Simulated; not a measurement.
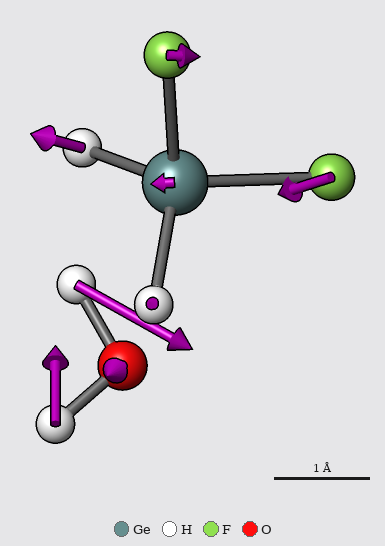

A relaxation of GeH4OF2. The starting structure is drawn; purple arrows show the displacements, at their true length. The two geometries are superimposed by the best rigid fit.

Style: ball-and-stick. Shown from a free direction.

The run prepares an end point of a later path (reaction) calculation, from a guessed geometry.

Computed with an electronic-structure code, RKS BLYP/def2-SVP. Set-up: no spin polarisation; force threshold 0.03 eV/Å; at most 50 steps.

**What happened in the run?**

After 19 accepted moves (24 points after the start) the energy has fallen by 0.295 eV. Largest force component: 0.67 eV/Å at the start, 0.011 eV/Å at the end. The line search rejected the trial steps at points 3, 9, 13, 20, 23 of the run. The largest move after the best rigid fit is that of an H atom, 1.45 Å. Largest moves by element: H 1.45 Å, F 0.83 Å, O 0.47 Å, Ge 0.27 Å. Among the contacts that change: Ge–O 2.968 → 2.720 Å, F–Ge 1.751 → 1.781 Å, H–O 0.993 → 0.983 Å, Ge–H 1.551 → 1.543 Å. Among the angles between lasting bonds that change: H–Ge–H 119.7° → 123.5°, F–Ge–F 103.8° → 101.0°.

Time and hardware: the BLYP/def2-SVP relaxation behind this (8 atoms in its input) took 38 s of wall time on 2 threads of Arm Neoverse V1, with a peak memory of 0.11 GiB. The command was `dft run input.yaml --threads 2 --pin off --max-ram 3072MiB --backend cpu --events-out ev --progress --plain --runs-dir out`. The host was shared, and the program was a development build.
